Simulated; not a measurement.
# Bond angles in Na₂CaMg₂TiAl₄FeSi₁₆O₄₅ glass

A Na₂CaMg₂TiAl₄FeSi₁₆O₄₅ glass at 2.57 g/cm³. The cell comes from a melt at 3000 K, run with Guillot and Sator's pair potential (2007) with the boron terms of Wang and co-workers (2018) and cooled to 300 K at 20 K/ps. After that cell and atoms were relaxed with PBE, which took the density from 2.65 to 2.57 g/cm³.

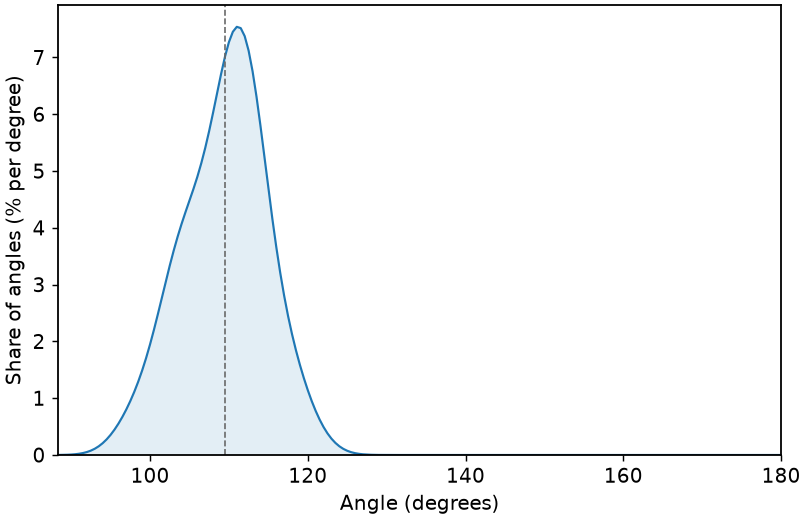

The O–Si–O angles average 109.4° with a standard deviation of 5.0°; every Si atom has four neighbours, and a regular tetrahedron has 109.5° (dashed). The curve is smoothed by 2.5°.

Values given without a source come from calculations.

The run (cell relaxation, PBE, spin-polarised, Na2CaMg2TiAl4FeSi16O45, 72 atoms, k-mesh 1×1×1, cutoff 420 eV) took 7.6 min on 4 threads of Intel Xeon Platinum 8488C (Sapphire Rapids), shared host.
